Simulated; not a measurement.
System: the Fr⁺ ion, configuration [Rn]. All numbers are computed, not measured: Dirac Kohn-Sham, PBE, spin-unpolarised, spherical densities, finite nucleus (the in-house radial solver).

```
Z 87
configuration [Rn]
relativity Dirac
functional pbe,pbe
spin unpolarised
j_filling average
nucleus finite rms 5.6951 fm
c 137.035999084
```

Wanted: the large and small radial components of the 6s1/2 spinor.

The spinor has κ = −1: the large component has l = 0 and 5 radial nodes (r = 0.0170, 0.0691, 0.178, 0.395 and 0.882 bohr), the small one has l = 1. The small component carries 0.019 % of the norm; ⟨r⟩ = 1.77 bohr and the eigenvalue is −33.5 eV.

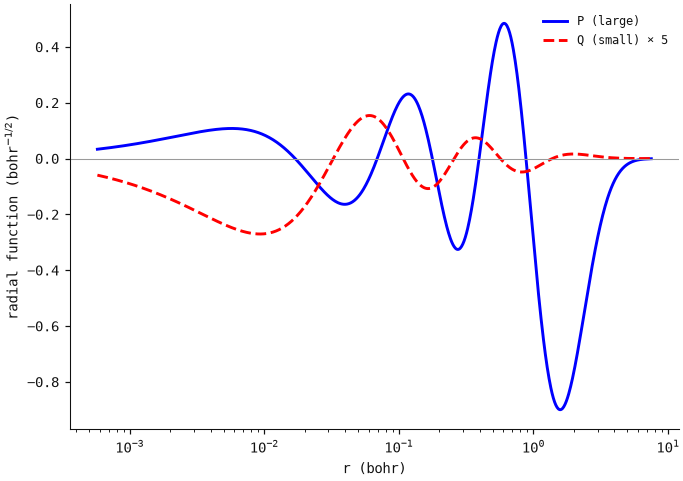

Cost: the run behind this took 0.21 s on one thread (processor not recorded).
